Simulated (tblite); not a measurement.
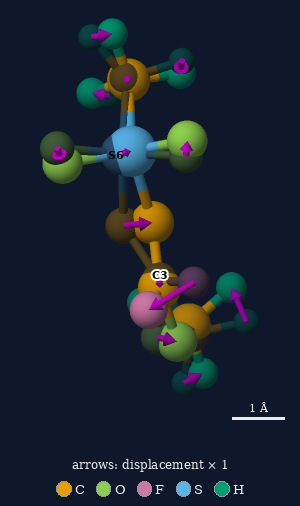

A relaxation of C₄H₆FO₃S (multiplicity 2). The starting structure is drawn faded, the final one solid; purple arrows show the displacements, at their true length. The two geometries are superimposed by the best rigid fit.

A ball-and-stick model, seen from a free direction.

Computed with tblite 0.8.0, GFN2-xTB geometry optimisation, gas phase. 

### Atoms of which element are displaced furthest, and by how much?

Fluorine: up to 1.02 Å, against 0.74 Å for hydrogen.

### What happened in the run?

After 79 geometry steps the energy has fallen by 22.0 kcal/mol. The largest move after the best rigid fit is that of the F atom, 1.02 Å. By element the largest moves are F 1.02 Å, H 0.74 Å, C 0.56 Å, O 0.41 Å, S 0.18 Å. Some distances before and after: C–O 1.399 → 1.334 Å, O–S 1.490 → 1.438 Å, C–H 1.117 → 1.083 Å, C–C 1.334 → 1.316 Å. Among the angles between lasting bonds that change: O–C–F 122.4° → 109.5°, O–C–C 115.0° → 127.5°, C–C–S 117.2° → 128.2°. Among other motions, groups turn about C–O by about 65°, C–S by about 40°, C–S by about 35°.

Run time: the GFN2-xTB geometry optimisation behind this (15 atoms in its input) needed 0.61 s of wall time on one thread of Intel Xeon at 2.6 GHz, with a peak memory of 0.18 GiB. The host was shared, so the time is rough.
